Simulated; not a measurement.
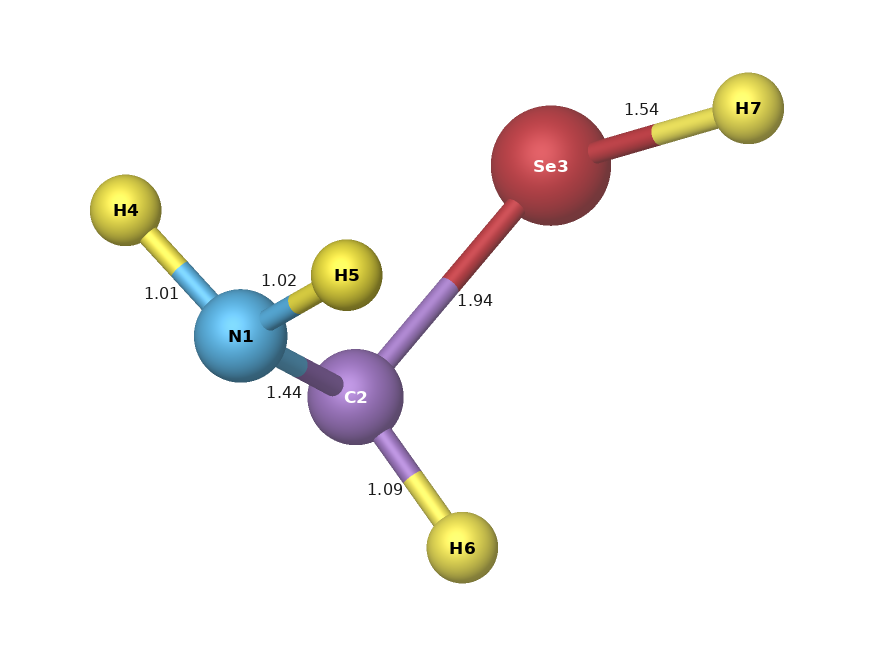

The numbers beside the sticks are distances in Å. Sticks don't show bond order. The species has charge −1 and is a spin singlet. The geometry was computed by an optimisation with PBE0-D4/def2-TZVPD. No frequency run is at hand to confirm it as a minimum.

### Which of the marked bonds are single, double, triple or aromatic?

N1–C2 single; N1–H4 single; N1–H5 single; C2–Se3 single; C2–H6 single; Se3–H7 single. This is one Lewis structure.

### Give the structure as SMILES.

N[CH-][SeH]

Time and hardware: the PBE0-D4/def2-TZVPD relaxation behind this (7 atoms in its input) took 97 s on 2 threads of Arm Neoverse V1. The host was shared, so the time is rough. The program was a development build.
